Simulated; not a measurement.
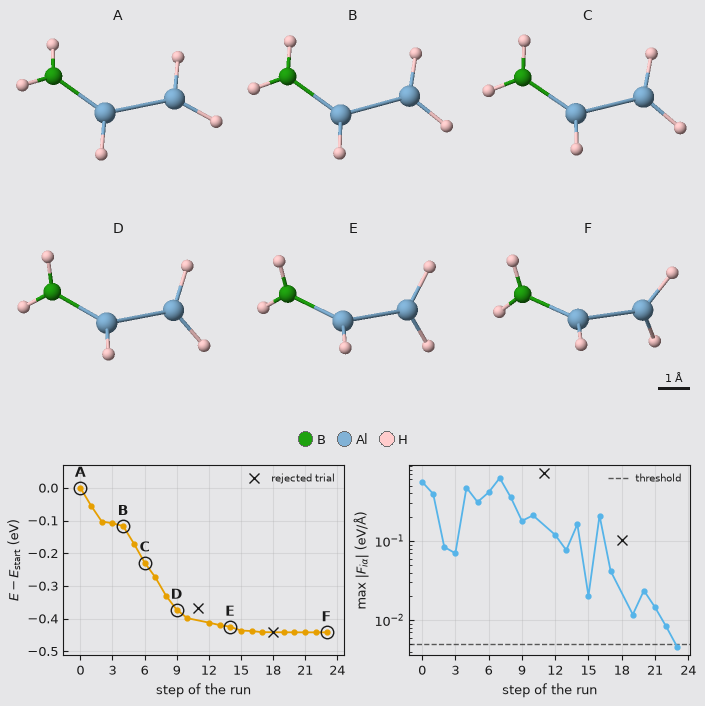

Frames of a relaxation of Al2BH5, marked on the history of the run. A ball-and-stick model, seen at a tilt.

Theory: RKS PBE0-D4/def2-TZVP. (force threshold 0.005 eV/Å; at most 200 steps)

**What happens along the run?**

The energy falls by 0.442 eV in 21 accepted moves (23 points after the start). The largest force component goes from 0.56 to 0.0046 eV/Å. The line search rejected the trial steps at points 11, 18 of the run, counted from 0. The atom that moves furthest after the best rigid fit is an H atom (1.59 Å). Largest moves by element: H 1.59 Å, Al 0.40 Å, B 0.24 Å. Among the contacts that change: Al–Al 2.566 → 2.595 Å, B–H 1.181 → 1.201 Å, Al–H 1.581 → 1.596 Å. Bond angles that change, for instance: Al–Al–H 136.0° → 121.9°, Al–Al–H 114.7° → 121.8°, H–Al–H 109.3° → 116.3°. Among other motions, groups turn about Al–B by about 90°, Al–Al by about 90°. The run took 42 s on 2 threads of Intel Xeon Platinum 8488C, with other jobs on the host. From step 0 to 4: an H atom moves most (0.28 Å), energy −0.117 eV. From step 4 to 6: an H atom moves most (0.40 Å), energy −0.111 eV. From step 6 to 9: an H atom moves most (0.49 Å), energy −0.145 eV. From step 9 to 14: an H atom moves most (0.54 Å), energy −0.052 eV. From step 14 to 23: an H atom moves most (0.44 Å), energy −0.017 eV.

| step | E − E(0), eV | largest force component, eV/Å | note |
| --- | --- | --- | --- |
| 0 | 0.0000 | 0.5613 |  |
| 1 | -0.0547 | 0.3943 |  |
| 2 | -0.1031 | 0.0841 |  |
| 3 | -0.1082 | 0.0701 |  |
| 4 | -0.1170 | 0.4738 |  |
| 5 | -0.1706 | 0.3115 |  |
| 6 | -0.2285 | 0.4129 |  |
| 7 | -0.2736 | 0.6262 |  |
| 8 | -0.3298 | 0.3561 |  |
| 9 | -0.3733 | 0.1800 |  |
| 10 | -0.3988 | 0.2112 |  |
| 11 | -0.3683 | 0.7159 | rejected |
| 12 | -0.4123 | 0.1198 |  |
| 13 | -0.4199 | 0.0767 |  |
| 14 | -0.4251 | 0.1629 |  |
| 15 | -0.4366 | 0.0202 |  |
| 16 | -0.4382 | 0.2103 |  |
| 17 | -0.4416 | 0.0419 |  |
| 18 | -0.4406 | 0.1040 | rejected |
| 19 | -0.4419 | 0.0118 |  |
| 20 | -0.4421 | 0.0237 |  |
| 21 | -0.4421 | 0.0146 |  |
| 22 | -0.4422 | 0.0084 |  |
| 23 | -0.4422 | 0.0046 |  |
